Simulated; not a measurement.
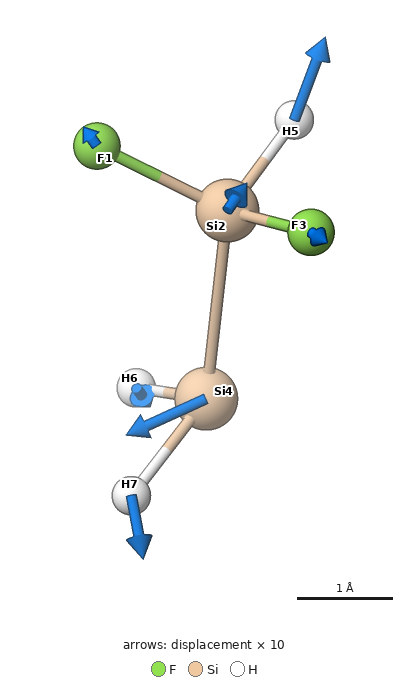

This is a relaxation of Si$_{2}$H$_{3}$F$_{2}$ (multiplicity 2) (coarse preliminary run). The starting structure is drawn; blue arrows show the displacements, magnified 10 times. The two geometries are superimposed by the best rigid fit.

Style: ball-and-stick. Shown from a free direction.

The start comes from a force field.

Method: UKS PBE-D4/def2-SVP.

Input file:
```yaml
crystal:
  periodic: [false, false, false]
  atoms:
    - {symbol: F, position_ang: [-0.401300, -1.573900, 1.208100]}
    - {symbol: Si, position_ang: [0.578400, -0.651700, 0.339200]}
    - {symbol: F, position_ang: [1.258400, -1.595300, -0.757400]}
    - {symbol: Si, position_ang: [-0.418000, 1.099200, -0.712600]}
    - {symbol: H, position_ang: [1.632600, -0.129300, 1.236600]}
    - {symbol: H, position_ang: [-1.014100, 2.126800, 0.241600]}
    - {symbol: H, position_ang: [-1.574800, 0.656200, -1.601200]}
basis:
  gaussian: {orbitals: def2-SVP}
magnetization: {spin_polarized: true, initial_magnetization: 1}
hamiltonian: {xc: pbe, dispersion: d4}
relax: {f_tol: 0.03, max_steps: 200}
```

### Describe the change and its energy.

The atom that moves furthest after the best rigid fit is H5 (0.096 Å). Largest moves by element: H 0.096 Å, Si 0.094 Å, F 0.026 Å. Some distances before and after: Si2–Si4 2.273 → 2.336 Å, Si2–F3 1.599 → 1.633 Å, F1–Si2 1.602 → 1.636 Å, Si2–H5 1.480 → 1.500 Å. Bond angles that change, for instance: H6–Si4–H7 105.3° → 111.3°, Si4–Si2–H5 108.7° → 113.7°, F1–Si2–Si4 115.2° → 112.1°. The energy falls by 0.113 eV in 3 geometry steps. Largest force component: 1.1 eV/Å at the start, 0.023 eV/Å at the end.

Timing: a run of the calculation behind this (7 atoms in its input) took 15 s on 2 threads of AMD EPYC 7R13. Command: `dft run in.yaml --threads 2 --pin off --events-out ev --progress --plain --max-ram 22528MiB --backend cpu`. The host was shared with other jobs. The program was a development build.
